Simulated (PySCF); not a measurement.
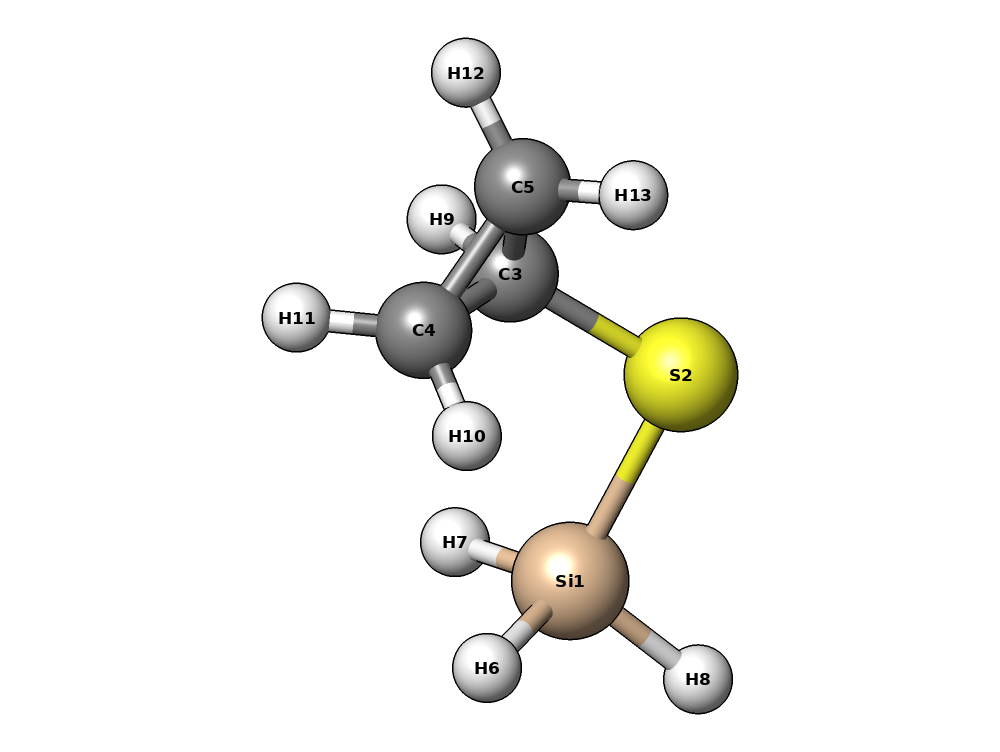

Every bond is drawn as one stick. Computed geometry: PBE0-D3(BJ)/def2-SVP optimisation. No frequency run is at hand to confirm it as a minimum. Method: PBE0/6-31G (PySCF 2.14.0).

List the Mayer bond orders of Si1–S2, Si1–H6, Si1–H7, Si1–H8, S2–C3, C3–C4, C3–C5, C3–H9, C4–C5, C4–H10, C4–H11, C5–H12, C5–H13.

| bond | Mayer order | length (Å) |
| --- | --- | --- |
| Si1–S2 | 0.87 | 2.144 |
| Si1–H6 | 0.90 | 1.495 |
| Si1–H7 | 0.91 | 1.495 |
| Si1–H8 | 0.93 | 1.491 |
| S2–C3 | 0.98 | 1.800 |
| C3–C4 | 0.87 | 1.502 |
| C3–C5 | 0.89 | 1.499 |
| C3–H9 | 0.91 | 1.095 |
| C4–C5 | 0.91 | 1.497 |
| C4–H10 | 0.94 | 1.093 |
| C4–H11 | 0.94 | 1.094 |
| C5–H12 | 0.94 | 1.093 |
| C5–H13 | 0.94 | 1.093 |

Run time: the PBE0/6-31G NMR shielding run behind this (13 atoms in its input) took 6 s of wall time on one thread of Arm Neoverse V1, with a peak memory of 0.45 GiB. The host was shared with other jobs.
